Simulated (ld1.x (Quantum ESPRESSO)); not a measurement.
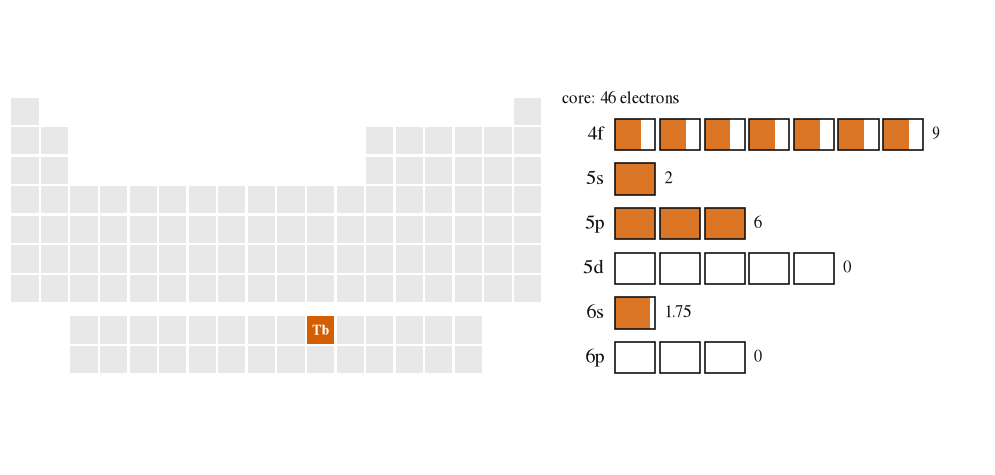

Left, the place of terbium in the periodic table; right, the valence shells of the reference configuration: a box for each of the 2l + 1 orbitals, shaded by the share of the shell that is filled, with the electron count at the right.

## Run report: Tb, pseudopotential generation (part 1 of 2)

Terbium (Tb, Z = 65), core [Kr] 4d10, reference valence 4f9 5s2 5p6 5d0 6s1.75 6p0 (an ion of charge +0.25), valence charge 19. Computed at this level: PAW potential, PBE, scalar-relativistic, made with ld1.x (Quantum ESPRESSO) 7.5.

### Log
```
     Program LD1 v.7.5
     --------------------------- All-electron run ----------------------------

     Tb
     scalar relativistic calculation

     atomic number is 65.00
     dft =PBE   lsd =0 sic =0 latt =0  beta=0.20 tr2=1.0E-14
     Exchange-correlation= PBE
                           (   1   4   3   4   0   0   0)
     mesh =1263 r(mesh) =  99.54529 a.u. xmin = -7.00 dx = 0.01250
     1 Ry =  13.60569312 eV, c = 137.03599908

     n l     nl                  e(Ry)          e(Ha)          e(eV)
     1 0     1S 1( 2.00)     -3811.9142     -1905.9571    -51863.7347
     2 0     2S 1( 2.00)      -631.9789      -315.9894     -8598.5107
     2 1     2P 1( 6.00)      -561.5366      -280.7683     -7640.0940
     3 0     3S 1( 2.00)      -140.2527       -70.1263     -1908.2347
     3 1     3P 1( 6.00)      -118.5328       -59.2664     -1612.7205
     4 0     4S 1( 2.00)       -27.8633       -13.9317      -379.0998
     4 1     4P 1( 6.00)       -20.7143       -10.3571      -281.8319
     3 2     3D 1(10.00)       -90.2519       -45.1259     -1227.9393
     5 0     5S 1( 2.00)        -3.5991        -1.7996       -48.9687
     5 1     5P 1( 6.00)        -1.9340        -0.9670       -26.3132
     4 2     4D 1(10.00)       -10.9062        -5.4531      -148.3865
     4 3     4F 1( 9.00)        -0.3308        -0.1654        -4.5002
     5 2     5D 1( 0.00)        -0.1914        -0.0957        -2.6045
     6 0     6S 1( 1.75)        -0.3600        -0.1800        -4.8982
     6 1     6P 1( 0.00)        -0.1585        -0.0792        -2.1562

     final scf error:  8.0E-15 reached in  31 iterations

     Etot =  -23417.811136 Ry,  -11708.905568 Ha, -318615.551935 eV

     Ekin =   25206.908328 Ry,   12603.454164 Ha,  342957.459296 eV
     Encl =  -57225.343543 Ry,  -28612.671772 Ha, -778590.463105 eV
     Eh   =    9112.302018 Ry,    4556.151009 Ha,  123979.184902 eV
     Exc  =    -511.677940 Ry,    -255.838970 Ha,   -6961.733028 eV

     normalization and overlap integrals

     s(1S/1S) =  1.000000  <r> =   0.0215  <r2> =    0.0006  r(max) =   0.0136
     s(2S/2S) =  1.000000  <r> =   0.0915  <r2> =    0.0099  r(max) =   0.0772
     s(2P/2P) =  1.000000  <r> =   0.0809  <r2> =    0.0080  r(max) =   0.0632
     s(3S/3S) =  1.000000  <r> =   0.2393  <r2> =    0.0655  r(max) =   0.2205
     s(3P/3P) =  1.000000  <r> =   0.2381  <r2> =    0.0657  r(max) =   0.2150
     s(4S/4S) =  1.000000  <r> =   0.5414  <r2> =    0.3309  r(max) =   0.5031
     s(4P/4P) =  1.000000  <r> =   0.5736  <r2> =    0.3743  r(max) =   0.5289
     s(3D/3D) =  1.000000  <r> =   0.2165  <r2> =    0.0551  r(max) =   0.1761
     s(5S/5S) =  1.000000  <r> =   1.3267  <r2> =    1.9829  r(max) =   1.1772
     s(5P/5P) =  1.000000  <r> =   1.5727  <r2> =    2.8200  r(max) =   1.3507
     s(4D/4D) =  1.000000  <r> =   0.6238  <r2> =    0.4517  r(max) =   0.5491
     s(4F/4F) =  1.000000  <r> =   0.9083  <r2> =    1.1549  r(max) =   0.5561
     s(5D/5D) =  1.000000  <r> =   3.2170  <r2> =   13.0171  r(max) =   2.0920
     s(6S/6S) =  1.000000  <r> =   4.0486  <r2> =   18.6032  r(max) =   3.4491
     s(6P/6P) =  1.000000  <r> =   5.5760  <r2> =   35.5310  r(max) =   4.6558

     ------------------------ End of All-electron run ------------------------

     --------------------- Generating PAW atomic setup --------------------

      Generating local potential from pseudized AE potential:
      Matching radius rcloc =   2.9500

      Local pseudo, rcloc= 2.932 Estimated cut-off energy=     2.82 Ry

      Computing core charge for PAW:

       r > 0.79 : true rho core
       r < 0.79 : rho core = a sin(br)/r    a=  46.22  b=   3.33

      Integrated core pseudo-charge :  14.76
      Wfc-us  5S rcutus= 1.734  Estimated cut-off energy=    17.26 Ry
      Wfc-us  6S rcutus= 1.734  Estimated cut-off energy=    30.46 Ry
      Wfc-us  5P rcutus= 3.082  Estimated cut-off energy=     9.29 Ry
      Wfc-us  6P rcutus= 3.082  Estimated cut-off energy=    17.46 Ry
      Wfc-us  5D rcutus= 3.672  Estimated cut-off energy=     8.50 Ry
      Wfc-us  5D rcutus= 3.672  Estimated cut-off energy=     9.44 Ry
      Wfc-us  4F rcutus= 1.493  Estimated cut-off energy=    71.43 Ry
      Wfc-us  4F rcutus= 1.493  Estimated cut-off energy=   102.85 Ry

     Required augmentation: PSQ   radius:    3.650000
      Problem with multipole  5  2:  5  2 l3=  4     -0.0000103

     Q pseudized with Bessel functions
     Expected ecutrho=     474.5828 due to l1=  3   l2=  3

     Estimated PAW energy = -728.389282 Ryd

     The PAW screened D coefficients
     0.52654     0.22421     0.00000     0.00000     0.00000     0.00000
     0.00000     0.00000
     0.22421     0.05572     0.00000     0.00000     0.00000     0.00000
     0.00000     0.00000
     0.00000     0.00000    -1.50172     0.11262     0.00000     0.00000
     0.00000     0.00000
     0.00000     0.00000     0.11262    -0.27303     0.00000     0.00000
     0.00000     0.00000
     0.00000     0.00000     0.00000     0.00000    -0.16490     0.03565
     0.00000     0.00000
     0.00000     0.00000     0.00000     0.00000     0.03565     0.30167
     0.00000     0.00000
     0.00000     0.00000     0.00000     0.00000     0.00000     0.00000
    -3.40031    -1.75505
     0.00000     0.00000     0.00000     0.00000     0.00000     0.00000
    -1.75505    -1.11344

     The PAW descreened D coefficients (US)
    -2.39447    -0.77173     0.00000     0.00000     0.00000     0.00000
     0.00000     0.00000
    -0.77173    -0.19562     0.00000     0.00000     0.00000     0.00000
     0.00000     0.00000
     0.00000     0.00000     2.47466    -0.95833     0.00000     0.00000
     0.00000     0.00000
     0.00000     0.00000    -0.95833    -2.65062     0.00000     0.00000
     0.00000     0.00000
     0.00000     0.00000     0.00000     0.00000     1.96293     1.02818
     0.00000     0.00000
     0.00000     0.00000     0.00000     0.00000     1.02818     1.29891
     0.00000     0.00000
     0.00000     0.00000     0.00000     0.00000     0.00000     0.00000
     1.36385     0.98391
     0.00000     0.00000     0.00000     0.00000     0.00000     0.00000
     0.98391     0.48343

     ------------------- End of pseudopotential generation -------------------

     --------------------------- All-electron run ----------------------------

     Tb
     scalar relativistic calculation

     atomic number is 65.00
     dft = SLA  PW   PBX  PBC   lsd =0 sic =0 latt =0  beta=0.20 tr2=1.0E-14
     Exchange-correlation=  SLA  PW   PBX  PBC
                           (   1   4   3   4   0   0   0)
     mesh =1263 r(mesh) =  99.54529 a.u. xmin = -7.00 dx = 0.01250
     1 Ry =  13.60569312 eV, c = 137.03599908

     n l     nl                  e(Ry)          e(Ha)          e(eV)
     1 0     1S 1( 2.00)     -3811.9142     -1905.9571    -51863.7347
     2 0     2S 1( 2.00)      -631.9789      -315.9894     -8598.5107
     2 1     2P 1( 6.00)      -561.5366      -280.7683     -7640.0940
     3 0     3S 1( 2.00)      -140.2527       -70.1263     -1908.2347
     3 1     3P 1( 6.00)      -118.5328       -59.2664     -1612.7205
     4 0     4S 1( 2.00)       -27.8633       -13.9317      -379.0998
     4 1     4P 1( 6.00)       -20.7143       -10.3571      -281.8319
     3 2     3D 1(10.00)       -90.2519       -45.1259     -1227.9393
     5 0     5S 1( 2.00)        -3.5991        -1.7996       -48.9687
     5 1     5P 1( 6.00)        -1.9340        -0.9670       -26.3132
     4 2     4D 1(10.00)       -10.9062        -5.4531      -148.3865
     4 3     4F 1( 9.00)        -0.3308        -0.1654        -4.5002
     5 2     5D 1( 0.00)        -0.1914        -0.0957        -2.6045
     6 0     6S 1( 1.75)        -0.3600        -0.1800        -4.8982
     6 1     6P 1( 0.00)        -0.1585        -0.0792        -2.1562

     final scf error:  8.0E-15 reached in  31 iterations

     Etot =  -23417.811136 Ry,  -11708.905568 Ha, -318615.551935 eV

     Ekin =   25206.908328 Ry,   12603.454164 Ha,  342957.459296 eV
     Encl =  -57225.343543 Ry,  -28612.671772 Ha, -778590.463105 eV
     Eh   =    9112.302018 Ry,    4556.151009 Ha,  123979.184902 eV
     Exc  =    -511.677940 Ry,    -255.838970 Ha,   -6961.733028 eV

     normalization and overlap integrals

     s(1S/1S) =  1.000000  <r> =   0.0215  <r2> =    0.0006  r(max) =   0.0136
     s(2S/2S) =  1.000000  <r> =   0.0915  <r2> =    0.0099  r(max) =   0.0772
     s(2P/2P) =  1.000000  <r> =   0.0809  <r2> =    0.0080  r(max) =   0.0632
     s(3S/3S) =  1.000000  <r> =   0.2393  <r2> =    0.0655  r(max) =   0.2205
     s(3P/3P) =  1.000000  <r> =   0.2381  <r2> =    0.0657  r(max) =   0.2150
     s(4S/4S) =  1.000000  <r> =   0.5414  <r2> =    0.3309  r(max) =   0.5031
     s(4P/4P) =  1.000000  <r> =   0.5736  <r2> =    0.3743  r(max) =   0.5289
     s(3D/3D) =  1.000000  <r> =   0.2165  <r2> =    0.0551  r(max) =   0.1761
     s(5S/5S) =  1.000000  <r> =   1.3267  <r2> =    1.9829  r(max) =   1.1772
     s(5P/5P) =  1.000000  <r> =   1.5727  <r2> =    2.8200  r(max) =   1.3507
     s(4D/4D) =  1.000000  <r> =   0.6238  <r2> =    0.4517  r(max) =   0.5491
     s(4F/4F) =  1.000000  <r> =   0.9083  <r2> =    1.1549  r(max) =   0.5561
     s(5D/5D) =  1.000000  <r> =   3.2170  <r2> =   13.0171  r(max) =   2.0920
     s(6S/6S) =  1.000000  <r> =   4.0486  <r2> =   18.6032  r(max) =   3.4491
     s(6P/6P) =  1.000000  <r> =   5.5760  <r2> =   35.5310  r(max) =   4.6558

     ------------------------ End of All-electron run ------------------------

     Computing logarithmic derivative in   3.93292
     Computing logarithmic derivative in   3.93292
     Computing the partial wave expansion
     R is outside the sphere for l=    0 j= 0.00
     R is outside the sphere for l=    0 j= 0.00
     R is outside the sphere for l=    1 j= 0.00
     R is outside the sphere for l=    1 j= 0.00
     R is outside the sphere for l=    2 j= 0.00
     R is outside the sphere for l=    2 j= 0.00
     R is outside the sphere for l=    3 j= 0.00
     R is outside the sphere for l=    3 j= 0.00

     ---------------------- Testing the pseudopotential ----------------------

     Tb
     scalar relativistic calculation

     atomic number is 65.00   valence charge is 19.00
     dft = SLA  PW   PBX  PBC   lsd =0 sic =0 latt =0  beta=0.20 tr2=1.0E-14
     mesh =1263 r(mesh) =  99.54529 xmin = -7.00 dx = 0.01250

     n l     nl             e AE (Ry)        e PS (Ry)    De AE-PS (Ry)
     4 3     4F   1( 9.00)       -0.33076       -0.33083        0.00007
     1 0     5S   1( 2.00)       -3.59913       -3.59919        0.00006
     2 1     5P   1( 6.00)       -1.93399       -1.93404        0.00005
     3 2     5D   1( 0.00)       -0.19143       -0.19146        0.00003
     2 0     6S   1( 1.75)       -0.36001       -0.36003        0.00002
     3 1     6P   1( 0.00)       -0.15848       -0.15850        0.00002

     eps = 9.5E-15  iter =  6

     Etot =  -23417.811136 Ry,  -11708.905568 Ha, -318615.551935 eV
     Etotps =  -728.389294 Ry,    -364.194647 Ha,   -9910.241212 eV

     Ekin =     492.727058 Ry,     246.363529 Ha,    6703.893143 eV
     Encl =    -951.842146 Ry,    -475.921073 Ha,  -12950.472145 eV
     Ehrt =     242.403612 Ry,     121.201806 Ha,    3298.069160 eV
     Ecxc =    -511.677818 Ry,    -255.838909 Ha,   -6961.731371 eV

     ---------------------- End of pseudopotential test ----------------------
```

### Output of the test run (extracts)
```
     ---------------------- Testing the pseudopotential ----------------------

     Tb
     scalar relativistic calculation

     atomic number is 65.00   valence charge is 19.00
     dft =SLA  PW   PBX  PBC   lsd =0 sic =0 latt =0  beta=0.20 tr2=1.0E-14
     mesh =1263 r(mesh) =  99.54529 xmin = -7.00 dx = 0.01250

     n l     nl             e AE (Ry)        e PS (Ry)    De AE-PS (Ry)
     4 3     4F   1( 9.00)       -0.33076       -0.33083        0.00007
     1 0     5S   1( 2.00)       -3.59913       -3.59919        0.00006
     2 1     5P   1( 6.00)       -1.93399       -1.93404        0.00005
     3 2     5D   1( 0.00)       -0.19143       -0.19146        0.00003
     2 0     6S   1( 1.75)       -0.36001       -0.36003        0.00002
     3 1     6P   1( 0.00)       -0.15848       -0.15850        0.00002

     eps = 9.5E-15  iter =  6

     Etot =  -23417.811136 Ry,  -11708.905568 Ha, -318615.551935 eV
     Etotps =  -728.389294 Ry,    -364.194647 Ha,   -9910.241212 eV

     Ekin =     492.727058 Ry,     246.363529 Ha,    6703.893144 eV
     Encl =    -951.842146 Ry,    -475.921073 Ha,  -12950.472145 eV
     Ehrt =     242.403612 Ry,     121.201806 Ha,    3298.069160 eV
     Ecxc =    -511.677818 Ry,    -255.838909 Ha,   -6961.731371 eV

     ---------------------- End of pseudopotential test ----------------------

     ---------------------- Testing the pseudopotential ----------------------

     Tb
     scalar relativistic calculation

     atomic number is 65.00   valence charge is 19.00
     dft =SLA  PW   PBX  PBC   lsd =0 sic =0 latt =0  beta=0.20 tr2=1.0E-14
     mesh =1263 r(mesh) =  99.54529 xmin = -7.00 dx = 0.01250

     n l     nl             e AE (Ry)        e PS (Ry)    De AE-PS (Ry)
     4 3     4F   1( 9.00)       -0.22265       -0.22293        0.00028
     1 0     5S   1( 2.00)       -3.48997       -3.49008        0.00011
     2 1     5P   1( 6.00)       -1.82491       -1.82499        0.00008
     3 2     5D   1( 0.00)       -0.09556       -0.09560        0.00004
     2 0     6S   1( 2.00)       -0.27228       -0.27232        0.00005
     3 1     6P   1( 0.00)       -0.08613       -0.08617        0.00004

     eps = 1.5E-15  iter = 12

     Etot =  -23417.890058 Ry,  -11708.945029 Ha, -318616.625721 eV
     Etotps =  -728.468262 Ry,    -364.234131 Ha,   -9911.315629 eV
     dEtot_ae =      -0.078922 Ry
     dEtot_ps =      -0.078968 Ry,   Delta E=       0.000046 Ry

     Ekin =     492.758251 Ry,     246.379125 Ha,    6704.317547 eV
     Encl =    -953.916686 Ry,    -476.958343 Ha,  -12978.697697 eV
     Ehrt =     244.433585 Ry,     122.216792 Ha,    3325.688341 eV
     Ecxc =    -511.743412 Ry,    -255.871706 Ha,   -6962.623820 eV

     ---------------------- End of pseudopotential test ----------------------

     ---------------------- Testing the pseudopotential ----------------------

     Tb
     scalar relativistic calculation

     atomic number is 65.00   valence charge is 19.00
     dft =SLA  PW   PBX  PBC   lsd =0 sic =0 latt =0  beta=0.20 tr2=1.0E-14
     mesh =1263 r(mesh) =  99.54529 xmin = -7.00 dx = 0.01250

     n l     nl             e AE (Ry)        e PS (Ry)    De AE-PS (Ry)
     4 3     4F   1( 9.00)       -0.68946       -0.68892       -0.00054
     1 0     5S   1( 2.00)       -3.96157       -3.96148       -0.00008
     2 1     5P   1( 6.00)       -2.29533       -2.29535        0.00003
     3 2     5D   1( 0.00)       -0.51132       -0.51143        0.00011
     2 0     6S   1( 1.00)       -0.64230       -0.64221       -0.00009
     3 1     6P   1( 0.00)       -0.39677       -0.39683        0.00006

     eps = 7.3E-16  iter = 10

     Etot =  -23417.437082 Ry,  -11708.718541 Ha, -318610.462666 eV
     Etotps =  -728.015100 Ry,    -364.007550 Ha,   -9905.150044 eV
     dEtot_ae =       0.374054 Ry
     dEtot_ps =       0.374194 Ry,   Delta E=      -0.000140 Ry

     Ekin =     492.523051 Ry,     246.261525 Ha,    6701.117485 eV
     Encl =    -944.900154 Ry,    -472.450077 Ha,  -12856.021527 eV
     Ehrt =     235.832552 Ry,     117.916276 Ha,    3208.665331 eV
     Ecxc =    -511.470549 Ry,    -255.735275 Ha,   -6958.911333 eV

     ---------------------- End of pseudopotential test ----------------------
```

(Continued in part 2.) Outcome of the run: generated.

Cost: the calculation behind this took 2.3 s on one thread (processor not recorded).
